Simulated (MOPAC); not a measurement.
# MNDOD (COSMO acetonitrile, electric field (0, -0.2, 1.5) V/angstrom) run of AlNH6 (Al(NH3)H3)

What is the energy change on altering one bond length of AlNH6 (Al(NH3)H3) at MNDOD (COSMO acetonitrile, electric field (0, -0.2, 1.5) V/angstrom)? 

The results are computed with MOPAC 23.2.5.

8 further runs of the same task are left out: 4 that didn't finish, 4 set aside as unsound or not needed.

**1. The system as given**

AlNH6 has 8 atoms, charge 0, and is taken as a singlet. SMILES: `[H][Al]([H])([H])<-[NH3]`. Geometry: a GFN2-xTB relaxation, a rough one for these elements and not checked as a minimum.

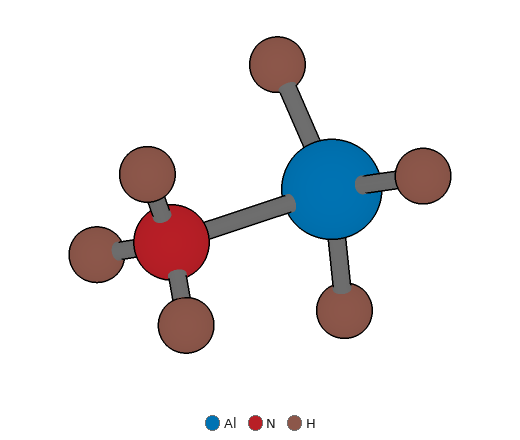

Viewed from a chosen angle; aluminium blue, nitrogen red, hydrogen brown.

**2. A single-point energy at MNDOD (COSMO acetonitrile, electric field (0, -0.2, 1.5) V/angstrom)**

File job.py:

```python
from ase.calculators.mopac import MOPAC
from ase import Atoms

molecule = Atoms(
    ['Al', 'N', 'H', 'H', 'H', 'H', 'H', 'H'],
    positions=[
        [-0.003210, 0.003300, -1.081610],
        [0.001320, -0.005080, 0.971240],
        [-0.947740, 0.031660, 1.336200],
        [0.509990, 0.801710, 1.326690],
        [0.448970, -0.846490, 1.328250],
        [1.552450, -0.025230, -1.294610],
        [-0.753790, 1.367490, -1.284780],
        [-0.807980, -1.327350, -1.301380],
    ],
)
pm = MOPAC(label="job", method="MNDOD", task="1SCF GRADIENTS PL FIELD=(0,-0.2,1.5) EPS=35.7 AUX(PRECISION=6) THREADS=1")
molecule.calc = pm
epot = molecule.get_potential_energy()
print("energy / eV: %.6f" % epot)
print("forces (eV/A):")
for sym, f in zip(molecule.get_chemical_symbols(), molecule.get_forces()):
    print(f"{sym:2s} {f[0]:10.5f} {f[1]:10.5f} {f[2]:10.5f}")
homo, lumo = pm.get_homo_lumo_levels()
print(f"HOMO {homo:.3f} eV, LUMO {lumo:.3f} eV, gap {lumo - homo:.3f} eV")
```

Command:

```bash
$ export ASE_MOPAC_COMMAND="mopac PREFIX.mop > /dev/null 2>&1"
$ python job.py
```

Log:

```text
energy / eV: 1.555020
forces (eV/A):
Al   -0.00054    0.24598   -3.56264
N     0.01571   -0.03897    1.15199
H     0.11067    0.00229    0.22070
H    -0.04445   -0.05521    0.20408
H    -0.07239    0.14469    0.25172
H    -1.13333   -0.07581    0.58125
H     0.54398   -1.07894    0.55041
H     0.58036    0.85596    0.60250
HOMO -9.915 eV, LUMO 1.396 eV, gap 11.310 eV
```

The calculator wrote job.mop:

```
MNDOD 1SCF GRADIENTS PL FIELD=(0,-0.2,1.5) EPS=35.7 AUX(PRECISION=6) THREADS=1 DISP RELSCF=0.0001 
Title: ASE calculation

 Al -0.00321 1 0.0033 1 -1.08161 1
 N  0.00132 1 -0.00508 1 0.97124 1
 H  -0.94774 1 0.03166 1 1.3362 1
 H  0.50999 1 0.80171 1 1.32669 1
 H  0.44897 1 -0.84649 1 1.32825 1
 H  1.55245 1 -0.02523 1 -1.29461 1
 H  -0.75379 1 1.36749 1 -1.28478 1
 H  -0.80798 1 -1.32735 1 -1.30138 1
```

Wall time 0.16 s (1 thread of AMD EPYC 9R14 (Zen 4), shared host).

**3. The distorted shape at the same level**

File mol.xyz:

```xyz
8

Al     0.371906    -0.678478    -0.980072
N      0.376436    -0.686858     1.072778
H     -0.572624    -0.650118     1.437738
H      0.885106     0.119932     1.428228
H      0.824086    -1.528268     1.429788
H      1.927566    -0.707008    -1.193072
H     -0.753790     1.367490    -1.284780
H     -0.432864    -2.009128    -1.199842
```

File job.py:

```python
from ase.calculators.mopac import MOPAC
from ase.io import read

atoms = read("mol.xyz")
calc = MOPAC(label="job", method="MNDOD", task="1SCF GRADIENTS FIELD=(0,-0.2,1.5) PL EPS=35.7 AUX(PRECISION=6) THREADS=1")
atoms.calc = calc
epot = atoms.get_potential_energy()
print("energy / eV: %.6f" % epot)
print("forces (eV/A):")
for sym, f in zip(atoms.get_chemical_symbols(), atoms.get_forces()):
    print(f"{sym:2s} {f[0]:10.5f} {f[1]:10.5f} {f[2]:10.5f}")
homo, lumo = calc.get_homo_lumo_levels()
print(f"HOMO {homo:.3f} eV, LUMO {lumo:.3f} eV, gap {lumo - homo:.3f} eV")
```

Command:

```bash
$ export ASE_MOPAC_COMMAND="mopac PREFIX.mop > /dev/null 2>&1"
$ python job.py
```

Log:

```text
energy / eV: 3.816753
forces (eV/A):
Al   -0.35188    0.89314   -3.69644
N    -0.14016    0.23006    0.81141
H     0.09709    0.00164    0.22275
H    -0.03159   -0.03622    0.20579
H    -0.05415    0.10921    0.17539
H    -1.41219    0.18458    0.50007
H     1.37951   -2.62807    1.24757
H     0.51335    1.24567    0.53346
HOMO -8.105 eV, LUMO 0.879 eV, gap 8.984 eV
```

The calculator wrote job.mop:

```
MNDOD 1SCF GRADIENTS FIELD=(0,-0.2,1.5) PL EPS=35.7 AUX(PRECISION=6) THREADS=1 DISP RELSCF=0.0001 
Title: ASE calculation

 Al 0.371906 1 -0.678478 1 -0.980072 1
 N  0.376436 1 -0.686858 1 1.072778 1
 H  -0.572624 1 -0.650118 1 1.437738 1
 H  0.885106 1 0.119932 1 1.428228 1
 H  0.824086 1 -1.528268 1 1.429788 1
 H  1.927566 1 -0.707008 1 -1.193072 1
 H  -0.75379 1 1.36749 1 -1.28478 1
 H  -0.432864 1 -2.009128 1 -1.199842 1
```

Run time: 0.56 s. Hardware: 1 thread of AMD EPYC 9R14 (Zen 4), shared host.

**4. Summary of results**

Level: MNDOD (COSMO acetonitrile, electric field (0, -0.2, 1.5) V/angstrom).

| quantity | value |
| --- | --- |
| first shape: total energy | -12.48784 Eh |
| first shape: dipole moment | 5.35 D |
| first shape: HOMO–LUMO gap | 11.31 eV |
| first shape: heat of formation at this unrelaxed shape | 35.9 kcal/mol |
| first shape: largest force on an atom | 3.571 eV/Å |
| distorted shape: total energy | -12.40473 Eh |
| distorted shape: dipole moment | 6.69 D |
| distorted shape: HOMO–LUMO gap | 8.98 eV |
| distorted shape: heat of formation at this unrelaxed shape | 88.0 kcal/mol |
| distorted shape: largest force on an atom | 3.819 eV/Å |
| energy change with the Al1–H7 bond stretched from 1.570 to 2.355 Å | 2.262 eV |

**Reading.** With the Al1–H7 bond stretched from 1.570 to 2.355 Å the energy rises by 2.26 eV (218 kJ/mol). The first shape isn't relaxed at this level, so the change isn't measured from a minimum. The largest force (first shape) is 3.57 eV/Å: the shape isn't a stationary point for this species at this level.
